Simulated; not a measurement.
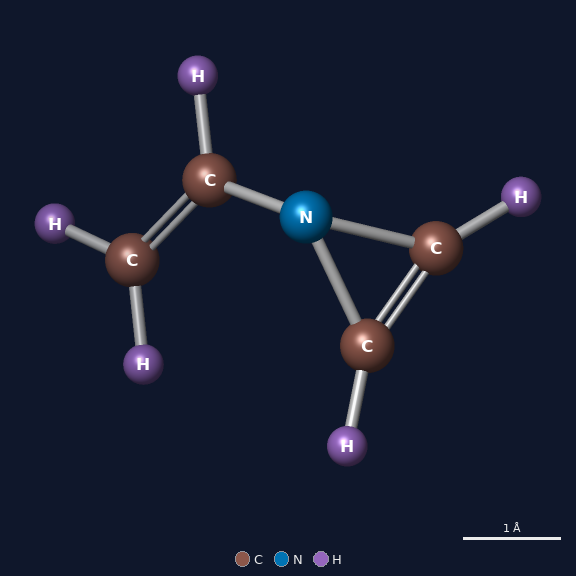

Starting geometry of the run.

Input:

```yaml
crystal:
  periodic: [false, false, false]
  atoms:
    - {symbol: C, position_ang: [-1.284472, -0.101687, -0.932419]}
    - {symbol: C, position_ang: [-0.334025, -0.863990, -0.408194]}
    - {symbol: N, position_ang: [0.961304, -0.434826, -0.039235]}
    - {symbol: C, position_ang: [1.111943, 0.130331, 1.329885]}
    - {symbol: C, position_ang: [1.072142, 0.988386, 0.391251]}
    - {symbol: H, position_ang: [-2.219425, -0.528639, -1.270815]}
    - {symbol: H, position_ang: [-1.152758, 0.969153, -1.049611]}
    - {symbol: H, position_ang: [-0.468099, -1.936998, -0.295845]}
    - {symbol: H, position_ang: [1.240607, -0.234664, 2.332172]}
    - {symbol: H, position_ang: [1.155882, 1.961833, -0.054388]}
basis:
  gaussian: {orbitals: "6-31G*"}
magnetization: {spin_polarized: true, initial_magnetization: 0}
hamiltonian: {xc: {name: revPBE}, dispersion: d3bj}
md: {timestep: 1 fs, n_steps: 50, ensemble: nvt_nose_hoover, temperature: 500, initial_velocities: maxwell_boltzmann, seed: 949}
```

Command:

```sh
dft run in.yaml --threads 2 --pin off --events-out ev --progress --plain --max-ram 4352MiB
```

What the program printed (its end):

```
mean field -5713.04617750 eV, -209.9505745814 hartree, gradient 1.0e-5 eV, S^2 0.000000; 2 other end points of the search recorded, 0 dependent functions left out
the calculation of the forces begins
reference -5713.04620553 eV, -209.9505756113 hartree; 18, 18 occupied and 67, 67 virtual orbitals, 1052 factors
md step    50: t =    50.00 fs  T =   352.6 K  F+E_penalty+E_count = -5713.55227624 eV  E_kin = 0.364666 eV  conserved = -5713.22047699 eV  (61 SCF iters, 3 dispersion substeps)
Total energy: -5713.55230426 eV, -209.9691743968 hartree
Atom 0 at    -1.321178    -0.099594    -0.922426 Å, force    -1.115656     0.032467     0.172449 eV/Å
Atom 1 at    -0.303342    -0.866743    -0.441774 Å, force    -1.585907     0.232833    -0.489157 eV/Å
Atom 2 at     0.994962    -0.446494    -0.049138 Å, force     0.097056    -0.175070     0.541199 eV/Å
Atom 3 at     1.059363     0.146895     1.385402 Å, force     0.494880     0.932713    -1.326457 eV/Å
Atom 4 at     1.103028     0.998631     0.369697 Å, force    -0.005052    -1.758920     1.316905 eV/Å
Atom 5 at    -2.291671    -0.590461    -1.278603 Å, force     1.271561     0.528069     0.449995 eV/Å
Atom 6 at    -1.390169     1.020172    -0.839632 Å, force     0.466736    -0.829820    -0.298604 eV/Å
Atom 7 at    -0.529008    -1.948792    -0.374499 Å, force     0.686362     0.141321    -0.096721 eV/Å
Atom 8 at     1.285878    -0.274104     2.379208 Å, force    -0.229492     0.408399    -0.445345 eV/Å
Atom 9 at     1.343729     1.874428    -0.210987 Å, force    -0.080488     0.488007     0.175736 eV/Å
Dipole moment:    -0.007533     0.222945     0.298359 e Å
```

The calculation finished and met its thresholds.

Run time: the run behind this (10 atoms in its input) took 2 min (wall time) on 2 threads of Arm Neoverse V1. The host was shared with other jobs. The program was a development build.
